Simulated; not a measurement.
# Transmission past a defect: armchair GaN nanoribbon (N = 3, H edges), divacancy of Ga and N, part 4 of 4

What does the defect do to the conductance?

DFT PBE, plane waves, PAW; relaxation of a wire's period (the session's first sound run).

So far. Step 3 (The perfect wire): At the computed energy nearest the Fermi level there are 0 channels a spin; the gap is 3.63 eV. Step 4 (Relaxation of the scattering region): The largest force component on a free atom ends at 0.020 eV/Å, under the limit of 0.07.  2 atoms of the wire itself, hydrogen apart, moved by over 0.45 Å, up to 0.83 Å.

**5. The open system**

This step: DFT PBE, plane waves, PAW; transmission of a junction in a wire.

The cell is now read as a scatterer between two semi-infinite leads, named by two sites one period apart. The scattering states in its self-consistent potential are matched to the leads' states at each energy. One point across is taken, as for a wire in vacuum.

Contents of input.yaml:

```yaml
crystal:
  lattice:
    - [12.854, 0.0, 0.0]
    - [0.0, 7.0, 0.0]
    - [0.0, 0.0, 39.1623001656]
  atoms:
    - { symbol: Ga, position: [0.3738128368, 0.5, 0.000160311] }
    - { symbol: Ga, position: [0.6262129708, 0.5, 0.000160311] }
    - { symbol: "N", position: [0.3804410428, 0.5, 0.046929019] }
    - { symbol: "N", position: [0.6195847648, 0.5, 0.046929019] }
    - { symbol: H, position: [0.3115050403, 0.5, 0.059731773] }
    - { symbol: H, position: [0.6885207673, 0.5, 0.059731773] }
    - { symbol: Ga, position: [0.5000129038, 0.5, 0.07281879] }
    - { symbol: "N", position: [0.5000129038, 0.5, 0.120095604] }
    - { symbol: H, position: [0.2683422063, 0.5, 0.123491327] }
    - { symbol: H, position: [0.7316836013, 0.5, 0.123491327] }
    - { symbol: Ga, position: [0.3738128368, 0.5, 0.143017454] }
    - { symbol: Ga, position: [0.6262129708, 0.5, 0.143017454] }
    - { symbol: "N", position: [0.3804410428, 0.5, 0.189786161] }
    - { symbol: "N", position: [0.6195847648, 0.5, 0.189786161] }
    - { symbol: H, position: [0.3115050403, 0.5, 0.202588916] }
    - { symbol: H, position: [0.6885207673, 0.5, 0.202588916] }
    - { symbol: Ga, position: [0.5000129038, 0.5, 0.215675933] }
    - { symbol: "N", position: [0.5000129038, 0.5, 0.262952747] }
    - { symbol: H, position: [0.2683422063, 0.5, 0.26634847] }
    - { symbol: H, position: [0.7316836013, 0.5, 0.26634847] }
    - { symbol: Ga, position: [0.3737718317, 0.5, 0.2858068695] }
    - { symbol: Ga, position: [0.6262539759, 0.5, 0.2858068695] }
    - { symbol: "N", position: [0.380256391, 0.5, 0.3325178551] }
    - { symbol: "N", position: [0.6197694166, 0.5, 0.3325178551] }
    - { symbol: H, position: [0.3112173176, 0.5, 0.3452904799] }
    - { symbol: H, position: [0.68880849, 0.5, 0.3452904799] }
    - { symbol: Ga, position: [0.5000129038, 0.5, 0.3583387616] }
    - { symbol: "N", position: [0.5000129038, 0.5, 0.4051203013] }
    - { symbol: H, position: [0.2662130814, 0.5, 0.4252968486] }
    - { symbol: H, position: [0.7338127261, 0.5, 0.4252968486] }
    - { symbol: Ga, position: [0.3833247605, 0.5, 0.4330151543] }
    - { symbol: Ga, position: [0.6167010471, 0.5, 0.4330151543] }
    - { symbol: "N", position: [0.4448781315, 0.5, 0.4752526488] }
    - { symbol: "N", position: [0.5551476761, 0.5, 0.4752526488] }
    - { symbol: H, position: [0.4125949221, 0.5, 0.4989377887] }
    - { symbol: H, position: [0.5874308855, 0.5, 0.4989377887] }
    - { symbol: H, position: [0.3082013286, 0.5, 0.5460636057] }
    - { symbol: H, position: [0.691824479, 0.5, 0.5460636057] }
    - { symbol: Ga, position: [0.4042288383, 0.5, 0.5708055803] }
    - { symbol: Ga, position: [0.5957969693, 0.5, 0.5708055803] }
    - { symbol: "N", position: [0.3822699882, 0.5, 0.6173336262] }
    - { symbol: "N", position: [0.6177558194, 0.5, 0.6173336262] }
    - { symbol: H, position: [0.3101141755, 0.5, 0.6280801795] }
    - { symbol: H, position: [0.689911632, 0.5, 0.6280801795] }
    - { symbol: Ga, position: [0.5000129038, 0.5, 0.644625293] }
    - { symbol: "N", position: [0.5000129038, 0.5, 0.6916602455] }
    - { symbol: H, position: [0.2685448435, 0.5, 0.694785994] }
    - { symbol: H, position: [0.7314809641, 0.5, 0.694785994] }
    - { symbol: Ga, position: [0.3738128368, 0.5, 0.714446026] }
    - { symbol: Ga, position: [0.6262129708, 0.5, 0.714446026] }
    - { symbol: "N", position: [0.3804410428, 0.5, 0.761214733] }
    - { symbol: "N", position: [0.6195847648, 0.5, 0.761214733] }
    - { symbol: H, position: [0.3115050403, 0.5, 0.774017487] }
    - { symbol: H, position: [0.6885207673, 0.5, 0.774017487] }
    - { symbol: Ga, position: [0.5000129038, 0.5, 0.787104504] }
    - { symbol: "N", position: [0.5000129038, 0.5, 0.834381318] }
    - { symbol: H, position: [0.2683422063, 0.5, 0.837777041] }
    - { symbol: H, position: [0.7316836013, 0.5, 0.837777041] }
    - { symbol: Ga, position: [0.3738128368, 0.5, 0.857303169] }
    - { symbol: Ga, position: [0.6262129708, 0.5, 0.857303169] }
    - { symbol: "N", position: [0.3804410428, 0.5, 0.904071876] }
    - { symbol: "N", position: [0.6195847648, 0.5, 0.904071876] }
    - { symbol: H, position: [0.3115050403, 0.5, 0.91687463] }
    - { symbol: H, position: [0.6885207673, 0.5, 0.91687463] }
    - { symbol: Ga, position: [0.5000129038, 0.5, 0.929961647] }
    - { symbol: "N", position: [0.5000129038, 0.5, 0.977238461] }
    - { symbol: H, position: [0.2683422063, 0.5, 0.980634184] }
    - { symbol: H, position: [0.7316836013, 0.5, 0.980634184] }
kpoints:
  mp_grid: { grid: [1, 1, 3] }
scf:
  occupations: { method: fermi_dirac, width: 0.05 }
hamiltonian:
  xc: pbe
output:
  transmission:
    e_range: [-1.5, 1.5]
    de: 0.05
    kmesh: [1, 1]
    reduced_basis: true
    leads: [[58, 0]]
  dos: { projected: true, e_range: [-4, 3] }
  write_potential: true
  write_density: true
  volumetric_format: npy
  elf: true
basis:
  ecutwfc: "340 eV"
```

Started as:

```bash
$ dft run input.yaml --threads 4 --pin off --max-ram 16384MiB --backend cpu --events-out ev --progress --plain --runs-dir out
```

Numbers of over 12 decimals in the logs are rounded to 6 here.

Output:

```text
[...]
Crystal: 68 atoms, lattice volume = 3523.745 Å³
Basis set: ecut = 340 eV, 50167 PW (Γ)
Bands: 262, of which v1, the nominal top of the filled ones, is band 194 counted from 1 (193 counted from 0)
Symmetry: 4 space group operations
[...]
k-points: 2 of 3 (time reversal used)
[...]
SCF iter   1: F=—  HF=-83782.907229 eV  |F-HF|=—  |Δ(HF+E_count)|=         —  Δρ=3.82e-3  dr2=7.83e-1  ethr=1.77e-3  ⟨swp⟩=6.0  Hψ=2315  notcnv=0  defer=42
[...]
SCF iter  10: F=-83782.788599 eV  HF=-83782.788599 eV  |F-HF|=1.25e-8  |Δ(HF+E_count)|=   1.33e-7  Δρ=8.18e-7  dr2=2.02e-8  ethr=2.58e-11  ⟨swp⟩=15.0  Hψ=2613  notcnv=0
SCF 1 converged in 10 iterations: F = -83782.788599 eV  dr2 = 2.02e-8
[...]
transmission: 45 of 270 steps passed
transmission: 90 of 270 steps passed
[...]
transmission: 270 of 270 steps passed
WARN: The output density's exchange-correlation potential varies sharply where the density is thin. Do not read a vacuum level from v_tot or v_xc, or from such a field of the output density. On a cell that repeats whose density bears no net charge and no dipole along the vacuum's axis use v_es (v_loc + v_h of the components); under efield.dipole_correction with no amplitude use v_es + v_field, which holds any externa [...]
SCF converged after 10 iterations
Free energy (F): -83782.788599 eV
[...]
Internal energy: -83782.788577 eV  (E = F + TS)
E sigma→0 (E₀):  -83782.788588 eV
Entropy (-TS):   -0.000023 eV (-0.000 meV/atom)
Fermi energy:    -1.115969 eV
[...]
--- Band table (eV) ---
  k-point 0: bands = [... 190 lower, -3.6710, -3.5578, -3.4311, -1.6970, -0.5349, 0.1731, 0.2461, 0.3339, ... 64 higher]
  k-point 1: bands = [... 190 lower, -3.6710, -3.5586, -3.4313, -1.6970, -0.5349, 0.1729, 0.2520, 0.3117, ... 64 higher]
--- Transmission ---
  basis      : 643 plane waves across, 45 finite elements along
  points     : 1, standing for a mesh of 1 x 1
[...]
crystal 0  : N3H4Ga3, at the sites [58, 0], period 5.5946 Å, over 27.97 Å; its Hamiltonian steps by up to 43.3 meV: too much for a lead, lay more layers or, if its atoms are ordered, name the step of that order
[...]
channels       : 0.000000e0 a spin
    conductance    : none, the energies end too early or step too widely for 300 K: set another output.transmission.e_range or a lower de, or, where they end at an eighth of basis.ecutwfc, a higher one
    slowest decay  : 0.3908 /Å at (0.0000, 0.0000)
  junction   : crystal 0 to crystal 0, 1.43 to 35.00 Å
    transmission   : 0.000000e0 a spin
    error estimate : 0.000000e0 a spin from the reduction of the transverse basis, at the most 1.330189e-4 at 1.450000 eV
[...]
```

Run time: 4.1 min. Hardware: 4 threads of Arm Neoverse V1, shared host; peak memory 5.2 GiB.

Numbers from this step:

- transmission at the energy nearest the Fermi level, one spin: 0
- step of the lead's Hamiltonian: 43.3 meV
- slowest decay in the lead at the energy nearest the Fermi level: 0.3908 Å⁻¹

Table of transmission, one spin by energy, zero at the Fermi level:

```
energy (eV)  transmission, one spin
     -1.400                       0
     -1.200                       0
     -1.000                       0
     -0.800                       0
     -0.600                       0
     -0.400                       0
     -0.200                       0
      0.000                       0
      0.200                       0
      0.400                       0
      0.600                       0
      0.800                       0
      1.000                       0
      1.200                       0
      1.400                   0.189
      1.450                   0.265
```

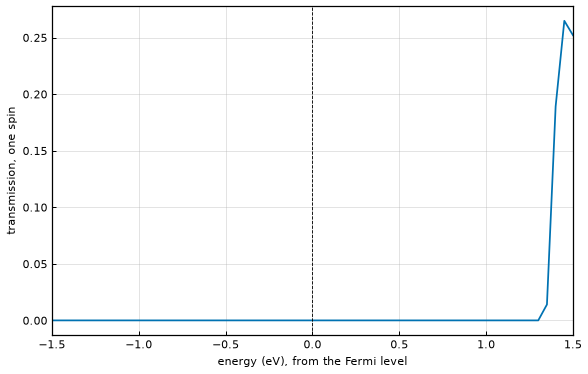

Transmission, one spin, plotted against energy.

Open channels of the lead, one spin against energy, zero at the Fermi level:

```
energy (eV)  open channels of the lead, one spin
      1.200                                    0
      1.400                                    1
```

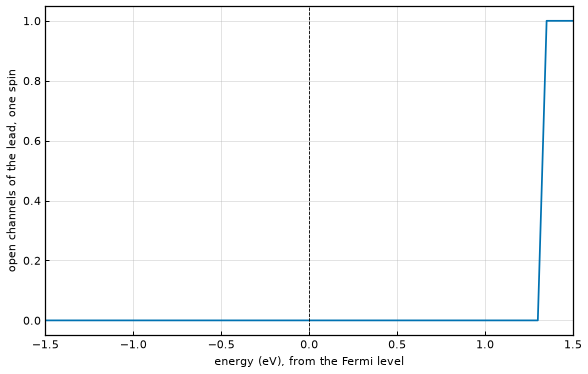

Open channels of the lead, one spin against energy.

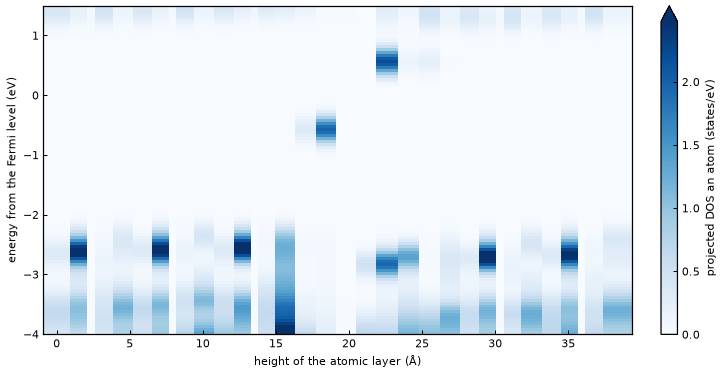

Projected DOS an atom over height of the atomic layer and energy from the Fermi level.  broadened by a Gaussian of 0.15 eV, since few k-points sample the long cell.

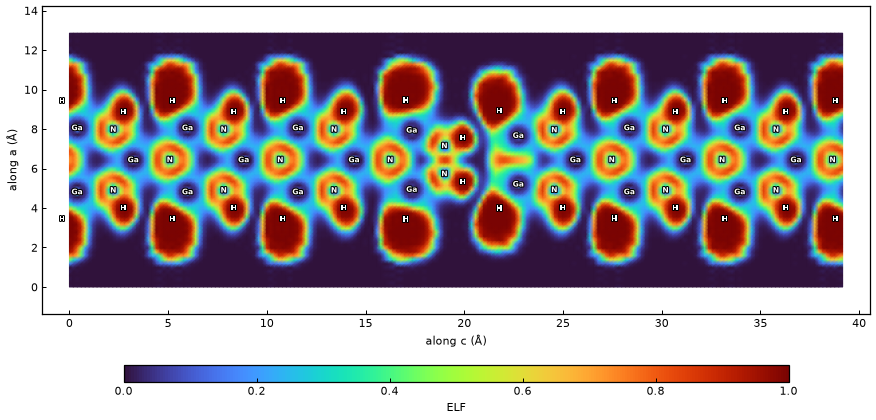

ELF in the ca plane at fractional y = 0.500, with atoms of Ga and N and H within 0.2 Å of it. It is the smooth field of the valence electrons, not physical close to the nuclei.

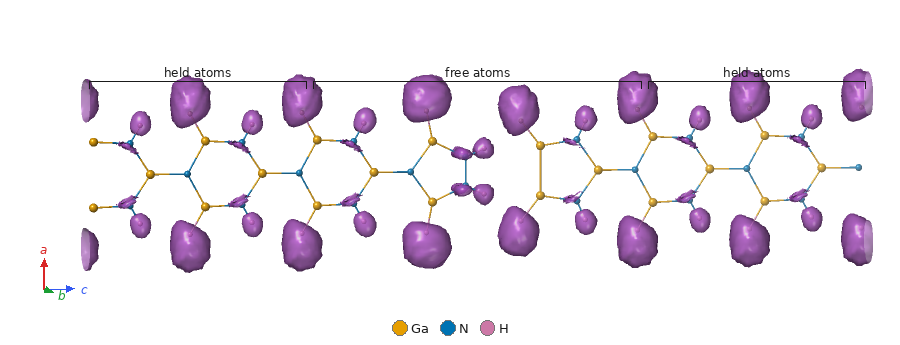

Surface of ELF = 0.85. Bonds to atoms that aren't drawn are left out.

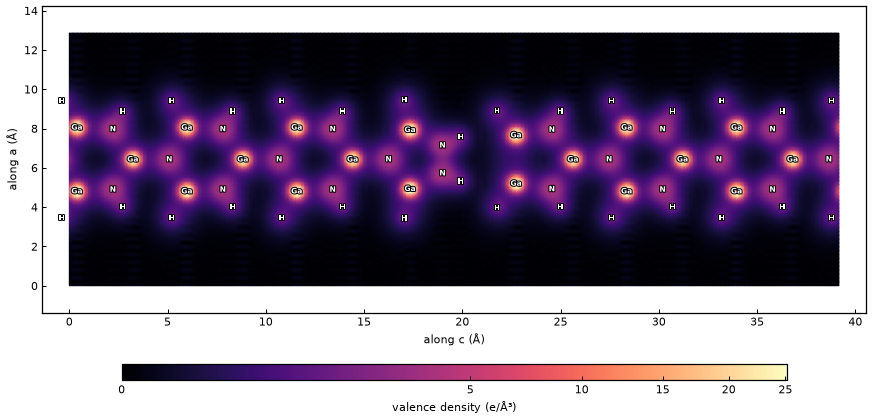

Valence density in the ca plane at fractional y = 0.500, with atoms of Ga and N and H within 0.2 Å of it. It is the smooth field of the valence electrons, not physical close to the nuclei. The colour scale is stretched toward low values.

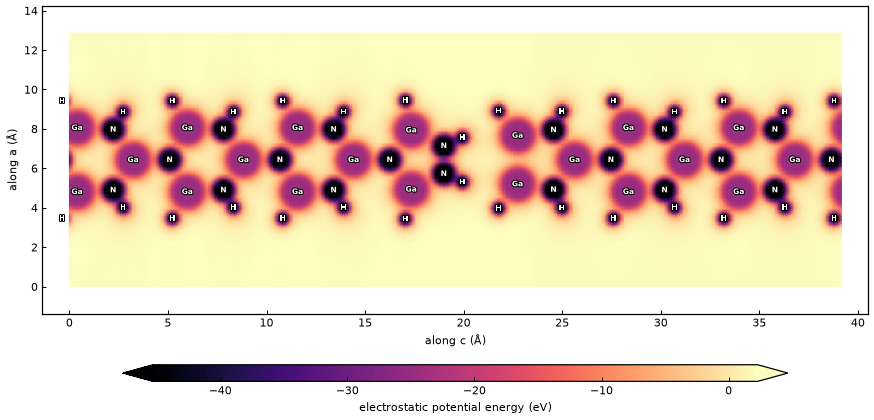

Electrostatic potential energy in the ca plane at fractional y = 0.500, with atoms of Ga and N and H within 0.2 Å of it. With pseudopotentials it is smooth inside the atoms' cores, unlike the true potential.

The transmission at the computed energy nearest the Fermi level is 0, with 0 channels a spin open in the lead. The lead's Hamiltonian steps by 43.3 meV, which the program calls too much for a lead.

**6. What came out**

What this shows: The undoped leads have a gap, so the conductance at their level is exponentially small; the transmission in the bands is what a gate or doping would reach. Transport is coherent and elastic here: the atoms are frozen, so scattering by vibrations plays no part. With divacancy of Ga and N several atoms of the wire itself moved far in the relaxation, so the changed stretch between the held leads may scatter as well as the defect. In 1 run the program finds the step of the lead's Hamiltonian too large, so longer leads may change the transmission. A cutoff under the files' recommended one was taken to save time; its effect on T(E) was not tested here.

[Logs are printed without paths, hosts, clocks, repeated set-up lines and the standing remarks that a program may print on its own settings, such as how far it seeks lower states.]

[Hosts, paths, dates, database ids (printed as entryN), source tags and the programs' standing remarks are cut or masked in the printed files.]
